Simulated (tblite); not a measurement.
# Geometry relaxation, with input and output: C$_{5}$H$_{5}$Cl$_{3}$ (part 1 of 2)

C$_{5}$H$_{5}$Cl$_{3}$, SMILES C=CC(=C)C(Cl)(Cl)Cl, computed with GFN2-xTB geometry optimisation, gas phase (tblite 0.8.0).

It belongs to a series of runs on one base structure; here: terminal Ge group replaced by H.

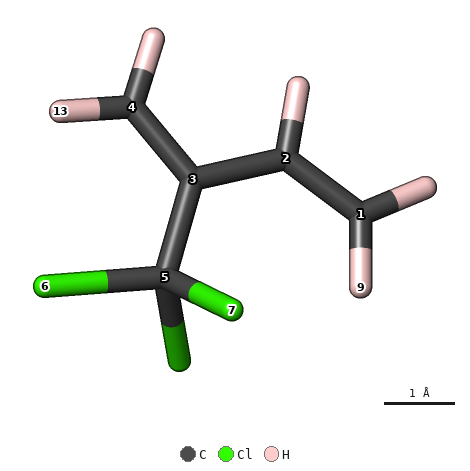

*The input geometry (stick view, seen at a tilt; atoms are numbered from 1 in the order of the input).*

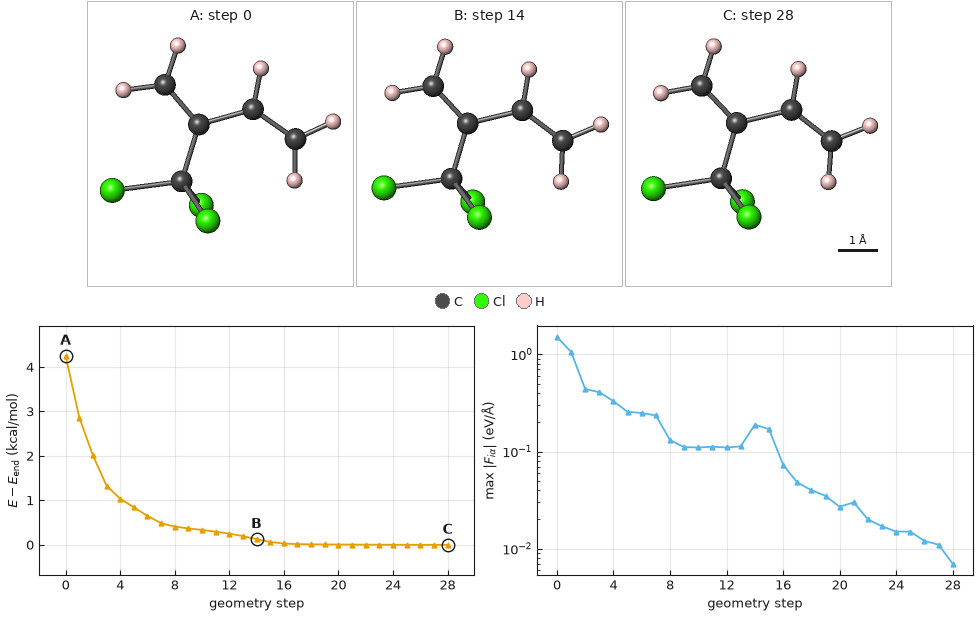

*Frames of the relaxation (ball-and-stick view, seen at a tilt) above the curves, on which the letters mark them (steps are counted from 0).*

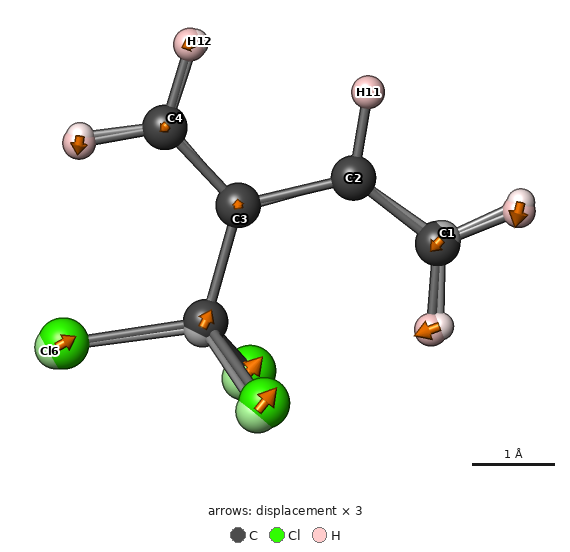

*Start (faint) and end (solid) with the displacements as orange arrows, magnified 3 times (ball-and-stick view, seen at a tilt). The two geometries are laid on each other by the best rigid fit.*

The largest moves after the best rigid fit, 0.13 Å, are those of Cl7 and Cl8. By element the largest moves are Cl 0.13 Å, H 0.12 Å, C 0.09 Å. Among the contacts that change: C3–C5 1.549 → 1.502 Å, C5–Cl6 1.816 → 1.777 Å, C3–C4 1.368 → 1.334 Å, C1–C2 1.354 → 1.327 Å. Among the angles that change: C2–C3–C4 114.8° → 119.9°, C1–C2–H11 114.6° → 118.8°, C3–C2–H11 116.1° → 112.6°. After 28 geometry steps the energy has fallen by 4.25 kcal/mol. Largest force component: 1.5 eV/Å at the start, 0.007 eV/Å at the end. (Atoms are counted from 1 in the order of the input.)

The input that produced these results follows, with the program's output.

Input:
```
{"job": {"kind": "relax", "xc": "GFN2-xTB", "basis": "xTB"}, "charge": 0, "multiplicity": 1}
C      1.907400    -0.793700     0.160800
C      1.137300     0.312700     0.038700
C     -0.314300     0.421500    -0.044000
C     -0.787900     1.699300    -0.161700
C     -1.236300    -0.823500    -0.018600
Cl    -3.004200    -0.433200    -0.159300
Cl    -1.050100    -1.720200     1.515200
Cl    -0.867100    -1.898800    -1.412000
H      1.519400    -1.806000     0.201600
H      2.976400    -0.698100     0.225800
H      1.689800     1.249500     0.022200
H     -0.128700     2.551200    -0.164300
H     -1.846200     1.939700    -0.222000
```

The first line tells a small driver script what to run in tblite; the rest is the geometry in Å.

Command:
```bash
OMP_NUM_THREADS=1 python <driver script> task.json out
```

Log:
```
step      E/eV     max force
  0    -730.26957    1.835
  1    -730.32983    1.239
  2    -730.36680    0.468
  3    -730.39634    0.434
  4    -730.40904    0.442
  5    -730.41731    0.261
  6    -730.42572    0.256
  7    -730.43292    0.255
  8    -730.43614    0.139
  9    -730.43795    0.118
 10    -730.43947    0.143
 11    -730.44112    0.124
 12    -730.44302    0.123
 13    -730.44547    0.122
 14    -730.44845    0.222
 15    -730.45115    0.202
 16    -730.45266    0.087
 17    -730.45325    0.056
 18    -730.45346    0.046
 19    -730.45357    0.040
 20    -730.45366    0.027
 21    -730.45373    0.033
 22    -730.45379    0.029
 23    -730.45384    0.019
 24    -730.45388    0.018
 25    -730.45391    0.018
 26    -730.45394    0.013
 27    -730.45395    0.012
 28    -730.45396    0.007
```

Trajectory as extended XYZ (Å, eV, eV/Å), 29 frames, from step=0 to step=28:
```
13
Properties=species:S:1:pos:R:3:forces:R:3 step=0 energy=-730.26957
C     1.9074   -0.7937    0.1608   -1.0150   0.6140  -0.1010
C     1.1373    0.3127    0.0387    1.0060  -1.5140   0.2530
C    -0.3143    0.4215   -0.0440   -0.7700   1.2510  -0.2030
C    -0.7879    1.6993   -0.1617   -0.3680  -1.4960   0.2020
C    -1.2363   -0.8235   -0.0186    0.3090   0.8410  -0.1470
Cl   -3.0042   -0.4332   -0.1593    0.6790   0.0570   0.0520
Cl   -1.0501   -1.7202    1.5152    0.1200   0.1620  -0.2950
Cl   -0.8671   -1.8988   -1.4120    0.0620   0.2370   0.3600
H     1.5194   -1.8060    0.2016    0.0130   0.3290  -0.0240
H     2.9764   -0.6981    0.2258    0.0020   0.0010  -0.0160
H     1.6898    1.2495    0.0222   -0.4210  -0.0450  -0.0520
H    -0.1287    2.5512   -0.1643    0.0580  -0.2110  -0.0240
H    -1.8462    1.9397   -0.2220    0.3240  -0.2270  -0.0040
13
Properties=species:S:1:pos:R:3:forces:R:3 step=1 energy=-730.32983
C     1.8929   -0.7849    0.1593    0.6330  -1.0590   0.1170
C     1.1517    0.2911    0.0423   -0.7240   0.8020  -0.0210
C    -0.3253    0.4394   -0.0469    0.3850  -0.7280   0.0170
C    -0.7931    1.6779   -0.1588   -0.3370   0.6530   0.0420
C    -1.2319   -0.8115   -0.0207    0.1970   0.6610  -0.1110
Cl   -2.9945   -0.4324   -0.1585    0.5320   0.0910   0.0380
Cl   -1.0484   -1.7179    1.5110    0.1520   0.1960  -0.2720
Cl   -0.8662   -1.8954   -1.4069    0.1030   0.2480   0.3090
H     1.5196   -1.8013    0.2013   -0.0500   0.2510  -0.0230
H     2.9765   -0.6980    0.2255   -0.3660  -0.0260  -0.0380
H     1.6838    1.2489    0.0215   -0.4100  -0.2570  -0.0330
H    -0.1279    2.5482   -0.1647   -0.2350  -0.5940  -0.0150
H    -1.8416    1.9365   -0.2220    0.1210  -0.2380  -0.0090
13
Properties=species:S:1:pos:R:3:forces:R:3 step=2 energy=-730.36680
C     1.8963   -0.7943    0.1602    0.0690  -0.0040   0.0130
C     1.1473    0.2946    0.0430   -0.2400  -0.0630   0.0450
C    -0.3238    0.4358   -0.0475    0.2280  -0.2260  -0.0060
C    -0.7981    1.6798   -0.1576   -0.0010   0.1730   0.0670
C    -1.2286   -0.8013   -0.0225    0.1490   0.4270  -0.0750
Cl   -2.9863   -0.4312   -0.1579    0.4310   0.1370   0.0270
Cl   -1.0463   -1.7152    1.5070    0.1640   0.1850  -0.2140
Cl   -0.8648   -1.8918   -1.4023    0.1260   0.2150   0.2350
H     1.5191   -1.7974    0.2009   -0.1450  -0.0770  -0.0070
H     2.9725   -0.6983    0.2250   -0.1770  -0.0370  -0.0230
H     1.6778    1.2459    0.0209   -0.3130  -0.1220  -0.0290
H    -0.1302    2.5409   -0.1649   -0.1610  -0.4390  -0.0110
H    -1.8391    1.9331   -0.2221   -0.1300  -0.1700  -0.0200
13
Properties=species:S:1:pos:R:3:forces:R:3 step=3 energy=-730.39634
C     1.8968   -0.7982    0.1608   -0.2140   0.1940  -0.0150
C     1.1420    0.2903    0.0453   -0.0160  -0.1860   0.0280
C    -0.3198    0.4321   -0.0486    0.0200   0.3170  -0.0170
C    -0.8024    1.6803   -0.1546    0.1320  -0.4080   0.0660
C    -1.2220   -0.7819   -0.0258    0.0570   0.0070  -0.0090
Cl   -2.9686   -0.4269   -0.1567    0.2050   0.2210   0.0030
Cl   -1.0407   -1.7085    1.4984    0.1860   0.1530  -0.0840
Cl   -0.8607   -1.8836   -1.3925    0.1710   0.1400   0.0750
H     1.5153   -1.7958    0.2005   -0.1590  -0.2090   0.0020
H     2.9657   -0.6994    0.2241    0.0380  -0.0250  -0.0060
H     1.6652    1.2410    0.0197   -0.2030  -0.0210  -0.0170
H    -0.1354    2.5251   -0.1654    0.0600  -0.0610  -0.0040
H    -1.8397    1.9261   -0.2227   -0.2780  -0.1220  -0.0210
13
Properties=species:S:1:pos:R:3:forces:R:3 step=4 energy=-730.40904
C     1.8947   -0.8013    0.1612   -0.3290   0.2930  -0.0290
C     1.1372    0.2875    0.0469    0.1690  -0.2950   0.0200
C    -0.3171    0.4351   -0.0496    0.0250   0.0210   0.0250
C    -0.8040    1.6736   -0.1517   -0.0830  -0.0030  -0.0030
C    -1.2169   -0.7697   -0.0281    0.0240  -0.2150   0.0330
Cl   -2.9540   -0.4204   -0.1559    0.0190   0.2590  -0.0140
Cl   -1.0339   -1.7017    1.4916    0.1960   0.1190   0.0240
Cl   -0.8552   -1.8761   -1.3852    0.1990   0.0770  -0.0490
H     1.5106   -1.7972    0.2001   -0.1470  -0.2360   0.0060
H     2.9620   -0.7004    0.2235    0.0830  -0.0270   0.0000
H     1.6536    1.2372    0.0186   -0.0820   0.0820  -0.0080
H    -0.1373    2.5146   -0.1658    0.1000   0.0660   0.0030
H    -1.8441    1.9195   -0.2234   -0.1750  -0.1410  -0.0080
13
Properties=species:S:1:pos:R:3:forces:R:3 step=5 energy=-730.41731
C     1.8896   -0.8010    0.1613   -0.0570  -0.0950   0.0100
C     1.1358    0.2832    0.0480    0.0460   0.0210  -0.0180
C    -0.3143    0.4347   -0.0496   -0.1230   0.1230   0.0180
C    -0.8076    1.6721   -0.1501    0.0040  -0.0780  -0.0130
C    -1.2133   -0.7655   -0.0290    0.0240  -0.2560   0.0470
Cl   -2.9448   -0.4121   -0.1557   -0.0770   0.2440  -0.0220
Cl   -1.0264   -1.6956    1.4879    0.1840   0.0730   0.1030
Cl   -0.8484   -1.8702   -1.3815    0.1960   0.0220  -0.1270
H     1.5054   -1.8013    0.2000   -0.0910  -0.1060   0.0030
H     2.9605   -0.7015    0.2230   -0.0290  -0.0430  -0.0040
H     1.6450    1.2361    0.0179   -0.0170   0.0910  -0.0010
H    -0.1370    2.5088   -0.1660    0.0810   0.1260   0.0060
H    -1.8489    1.9128   -0.2239   -0.1410  -0.1220  -0.0020
13
Properties=species:S:1:pos:R:3:forces:R:3 step=6 energy=-730.42572
C     1.8849   -0.8034    0.1617    0.0570  -0.2490   0.0210
C     1.1347    0.2809    0.0485   -0.0250   0.1330  -0.0300
C    -0.3141    0.4367   -0.0492   -0.1030  -0.0740   0.0260
C    -0.8101    1.6696   -0.1491   -0.0720   0.1390  -0.0410
C    -1.2096   -0.7672   -0.0288    0.0300  -0.1420   0.0370
Cl   -2.9384   -0.3998   -0.1559   -0.1010   0.1660  -0.0210
Cl   -1.0161   -1.6887    1.4868    0.1520   0.0270   0.1470
Cl   -0.8384   -1.8646   -1.3810    0.1660  -0.0150  -0.1560
H     1.4990   -1.8071    0.2000   -0.0370   0.0210   0.0010
H     2.9583   -0.7033    0.2225   -0.1070  -0.0660  -0.0060
H     1.6372    1.2368    0.0172    0.0460   0.0800   0.0060
H    -0.1353    2.5062   -0.1660   -0.0120   0.0890   0.0080
H    -1.8564    1.9045   -0.2244    0.0060  -0.1080   0.0090
13
Properties=species:S:1:pos:R:3:forces:R:3 step=7 energy=-730.43292
C     1.8799   -0.8080    0.1621    0.0980  -0.2350   0.0170
C     1.1339    0.2794    0.0485   -0.0850   0.1740  -0.0280
C    -0.3157    0.4372   -0.0482   -0.0530  -0.0840   0.0130
C    -0.8136    1.6698   -0.1490   -0.0360   0.1210  -0.0400
C    -1.2057   -0.7720   -0.0277    0.0120   0.0180   0.0100
Cl   -2.9345   -0.3847   -0.1566   -0.0570   0.0390  -0.0120
Cl   -1.0031   -1.6816    1.4890    0.0970  -0.0110   0.1410
Cl   -0.8255   -1.8597   -1.3839    0.1060  -0.0260  -0.1280
H     1.4918   -1.8131    0.2000   -0.0040   0.0980   0.0000
H     2.9547   -0.7066    0.2220   -0.1430  -0.0920  -0.0050
H     1.6310    1.2395    0.0167    0.0800   0.0150   0.0110
H    -0.1340    2.5057   -0.1659   -0.1070   0.0440   0.0070
H    -1.8638    1.8945   -0.2247    0.0920  -0.0580   0.0130
13
Properties=species:S:1:pos:R:3:forces:R:3 step=8 energy=-730.43614
C     1.8776   -0.8116    0.1624    0.0100  -0.0690  -0.0020
C     1.1332    0.2798    0.0482   -0.0510   0.0820  -0.0110
C    -0.3174    0.4372   -0.0475    0.0080  -0.0440   0.0010
C    -0.8152    1.6707   -0.1496   -0.0030   0.0510  -0.0270
C    -1.2039   -0.7747   -0.0270   -0.0060   0.0770  -0.0060
Cl   -2.9338   -0.3767   -0.1571    0.0000  -0.0440  -0.0030
Cl   -0.9950   -1.6784    1.4926    0.0580  -0.0110   0.0910
Cl   -0.8173   -1.8578   -1.3877    0.0590  -0.0050  -0.0680
H     1.4880   -1.8152    0.2000   -0.0130   0.0800   0.0010
H     2.9510   -0.7099    0.2217   -0.0990  -0.0970  -0.0020
H     1.6297    1.2412    0.0166    0.0790  -0.0300   0.0120
H    -0.1350    2.5068   -0.1657   -0.1310   0.0300   0.0040
H    -1.8663    1.8889   -0.2246    0.0880  -0.0200   0.0090
13
Properties=species:S:1:pos:R:3:forces:R:3 step=9 energy=-730.43795
C     1.8758   -0.8135    0.1624   -0.0590   0.0560  -0.0140
C     1.1325    0.2806    0.0479   -0.0050   0.0030   0.0020
C    -0.3183    0.4371   -0.0472    0.0380   0.0150  -0.0080
C    -0.8158    1.6715   -0.1504    0.0240  -0.0240  -0.0110
C    -1.2032   -0.7750   -0.0267   -0.0100   0.0650  -0.0100
Cl   -2.9337   -0.3735   -0.1575    0.0400  -0.0870   0.0040
Cl   -0.9899   -1.6770    1.4963    0.0310   0.0060   0.0310
Cl   -0.8120   -1.8570   -1.3911    0.0260   0.0220  -0.0100
H     1.4857   -1.8151    0.2001   -0.0390   0.0330   0.0020
H     2.9476   -0.7134    0.2215   -0.0420  -0.0880   0.0010
H     1.6307    1.2416    0.0169    0.0680  -0.0460   0.0100
H    -0.1379    2.5084   -0.1655   -0.1110   0.0410   0.0010
H    -1.8661    1.8857   -0.2244    0.0390   0.0050   0.0030
13
Properties=species:S:1:pos:R:3:forces:R:3 step=10 energy=-730.43947
C     1.8734   -0.8143    0.1621   -0.0900   0.1100  -0.0170
C     1.1319    0.2816    0.0476    0.0380  -0.0470   0.0100
C    -0.3183    0.4373   -0.0471    0.0430   0.0530  -0.0140
C    -0.8158    1.6716   -0.1512    0.0270  -0.0570   0.0010
C    -1.2028   -0.7741   -0.0266    0.0030   0.0230  -0.0060
Cl   -2.9328   -0.3729   -0.1577    0.0580  -0.1070   0.0080
Cl   -0.9852   -1.6757    1.4998    0.0110   0.0250  -0.0250
Cl   -0.8073   -1.8559   -1.3938    0.0020   0.0440   0.0370
H     1.4831   -1.8142    0.2002   -0.0670  -0.0120   0.0010
H     2.9441   -0.7180    0.2214    0.0100  -0.0710   0.0020
H     1.6330    1.2410    0.0172    0.0560  -0.0390   0.0070
H    -0.1424    2.5106   -0.1653   -0.0700   0.0590  -0.0010
H    -1.8652    1.8834   -0.2242   -0.0190   0.0180  -0.0040
13
Properties=species:S:1:pos:R:3:forces:R:3 step=11 energy=-730.44112
C     1.8698   -0.8146    0.1616   -0.0730   0.0890  -0.0120
C     1.1313    0.2829    0.0475    0.0660  -0.0610   0.0130
C    -0.3175    0.4379   -0.0473    0.0320   0.0720  -0.0150
C    -0.8158    1.6714   -0.1522    0.0090  -0.0450   0.0100
C    -1.2020   -0.7723   -0.0267    0.0320  -0.0260   0.0020
Cl   -2.9305   -0.3742   -0.1577    0.0520  -0.1120   0.0110
Cl   -0.9797   -1.6738    1.5030   -0.0070   0.0410  -0.0710
Cl   -0.8021   -1.8537   -1.3961   -0.0160   0.0560   0.0700
H     1.4789   -1.8131    0.2003   -0.0940  -0.0440   0.0000
H     2.9400   -0.7245    0.2213    0.0470  -0.0480   0.0030
H     1.6364    1.2395    0.0178    0.0450  -0.0150   0.0040
H    -0.1488    2.5140   -0.1651   -0.0210   0.0720  -0.0040
H    -1.8644    1.8810   -0.2241   -0.0720   0.0210  -0.0100
13
Properties=species:S:1:pos:R:3:forces:R:3 step=12 energy=-730.44302
C     1.8651   -0.8149    0.1610   -0.0180   0.0050   0.0010
C     1.1314    0.2842    0.0475    0.0740  -0.0390   0.0100
C    -0.3160    0.4395   -0.0477    0.0140   0.0720  -0.0100
C    -0.8160    1.6711   -0.1532   -0.0250   0.0090   0.0140
C    -1.2003   -0.7704   -0.0267    0.0690  -0.0590   0.0100
Cl   -2.9267   -0.3780   -0.1576    0.0240  -0.1040   0.0110
Cl   -0.9732   -1.6706    1.5056   -0.0180   0.0440  -0.0930
Cl   -0.7960   -1.8499   -1.3975   -0.0250   0.0490   0.0790
H     1.4720   -1.8121    0.2003   -0.1100  -0.0550  -0.0030
H     2.9356   -0.7333    0.2211    0.0630  -0.0240   0.0030
H     1.6414    1.2375    0.0185    0.0340   0.0170   0.0000
H    -0.1571    2.5192   -0.1650    0.0220   0.0690  -0.0060
H    -1.8645    1.8782   -0.2241   -0.1050   0.0150  -0.0150
```

Run time: the GFN2-xTB geometry optimisation behind this (13 atoms in its input) took 0.9 s of wall time on one thread of Intel Xeon at 2.5 GHz, with a peak memory of 0.18 GiB. The host was shared, so the time is rough.
